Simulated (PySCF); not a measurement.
# C$_{5}$H$_{7}$BrGe: what the fields show

```yaml
atoms:
  - { symbol: C, position_ang: [2.7789, 1.2194, 0.4209] }
  - { symbol: C, position_ang: [2.0596, 0.2714, 0.5951] }
  - { symbol: Ge, position_ang: [0.8993, -1.2290, 0.7999] }
  - { symbol: Br, position_ang: [1.1728, -2.4877, -1.0970] }
  - { symbol: C, position_ang: [-1.0259, -0.6931, 0.9434] }
  - { symbol: C, position_ang: [-1.4483, 0.0382, -0.2812] }
  - { symbol: C, position_ang: [-1.5909, 1.3502, -0.3469] }
  - { symbol: H, position_ang: [3.4142, 2.0478, 0.2822] }
  - { symbol: H, position_ang: [1.4223, -2.1001, 1.9377] }
  - { symbol: H, position_ang: [-1.1364, -0.0689, 1.8298] }
  - { symbol: H, position_ang: [-1.6189, -1.6003, 1.0785] }
  - { symbol: H, position_ang: [-1.6113, -0.5736, -1.1605] }
  - { symbol: H, position_ang: [-1.8831, 1.8440, -1.2572] }
  - { symbol: H, position_ang: [-1.4330, 1.9813, 0.5133] }
```

Geometry: GFN2-xTB.

All numbers below come from PySCF 2.14.0, CAM-B3LYP/def2-SVPD, SCF density, gas phase.

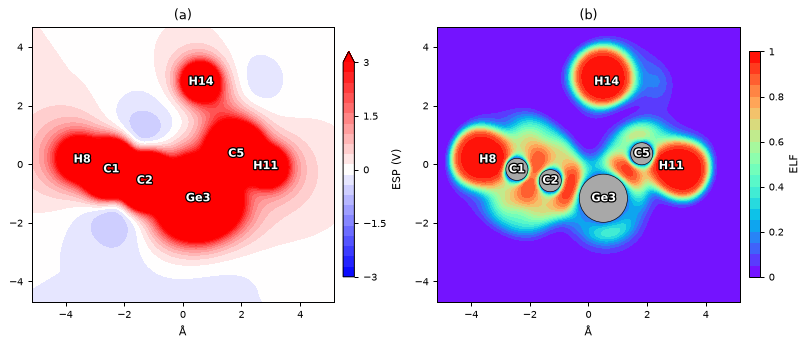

Figure 1. (a) molecular electrostatic potential; (b) ELF on the plane of atoms Ge3, C5 and H11. Grey discs cover the atomic cores in the ELF map.

What do the fields say about this system?

Atoms in the plane: C, Ge and H.
C–C (1.20 Å): the ELF peaks at about 0.85 between the atoms: a multiple bond.
C–Ge (1.91 Å): the ELF peaks at about 0.95 in the valence shell of C, 0.7 Å from its nucleus, and is about 0.65 at the midpoint.
C–H (1.05 Å): the ELF climbs to about 1 towards the hydrogen, as it does in any bond to H (an ordinary covalent bond to hydrogen).
C–Ge (2.00 Å): the ELF peaks at about 0.90 in the valence shell of C, 0.8 Å from its nucleus, and is about 0.75 at the midpoint.
In this plane, outside the dense part of the molecule, the potential is most negative (−0.7 V) near C2.

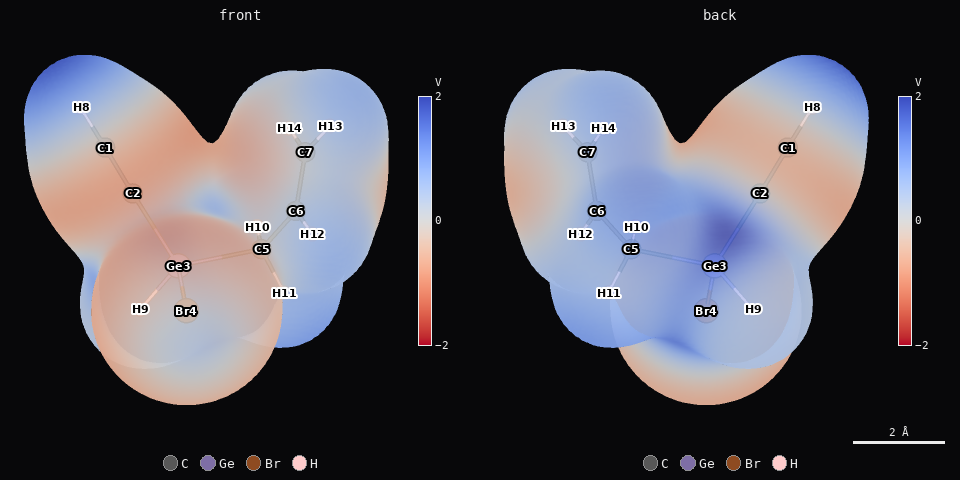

Figure 2. The molecular electrostatic potential painted on the density surface at 0.002 e/bohr³, seen from the front and from behind; the colour scale runs from red (negative) to blue (positive).

Which sites attract a positive test charge, and which a negative one?

A positive charge is drawn to the negative regions and a negative charge to the positive ones. The most negative region (about −0.8 V, or −18 kcal/mol for a unit charge) lies over C1 and C2, the most positive (about +1.7 V, or +39 kcal/mol for a unit charge) over Ge3 and H8. Br4 shows a σ-hole: about +0.2 V at the tip opposite its bond, against about −0.6 V, or −14 kcal/mol for a unit charge on its flanks.

The TDDFT CAM-B3LYP/def2-SVPD run behind this (14 atoms in its input) needed 98 s of wall time on one thread of Arm Neoverse V1, with a peak memory of 1 GiB. The host was shared with other jobs, which can slow a run.
